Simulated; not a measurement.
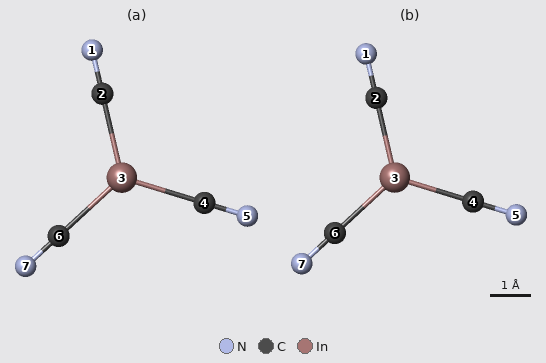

The structure of InC₃N₃ before (left) and after (right) a relaxation, at one scale.

Style: ball-and-stick. Shown face on.

The start comes from GFN2-xTB.

The calculation used RKS PBE0-D4/def2-TZVP.

Input
```yaml
crystal:
  periodic: [false, false, false]
  atoms:
    - {symbol: N, position_ang: [0.154930, -2.827410, 1.762920]}
    - {symbol: C, position_ang: [0.099180, -1.858440, 1.158390]}
    - {symbol: In, position_ang: [-0.002140, 0.002520, -0.001170]}
    - {symbol: C, position_ang: [-1.474000, 0.209220, -1.617030]}
    - {symbol: N, position_ang: [-2.240190, 0.314160, -2.459420]}
    - {symbol: C, position_ang: [1.372710, 1.651380, 0.456630]}
    - {symbol: N, position_ang: [2.089520, 2.508580, 0.699690]}
basis:
  gaussian: {orbitals: def2-TZVP}
hamiltonian: {xc: pbe0, dispersion: d4}
relax: {f_tol: 0.005, max_steps: 150}
```

Summarise the run.

Over 4 geometry steps the energy falls by 6.46 kcal/mol. Largest force component: 2.2 eV/Å at the start, 0.0015 eV/Å at the end. C4 moves most after the best rigid fit: 0.11 Å. By element the largest moves are C 0.11 Å, N 0.11 Å. In stays in place. Near-neighbour distances that change, for instance: In3–C4 2.195 → 2.083 Å, C2–In3 2.195 → 2.083 Å, C4–N5 1.144 → 1.152 Å. The run took about 100 core-seconds on a shared host.
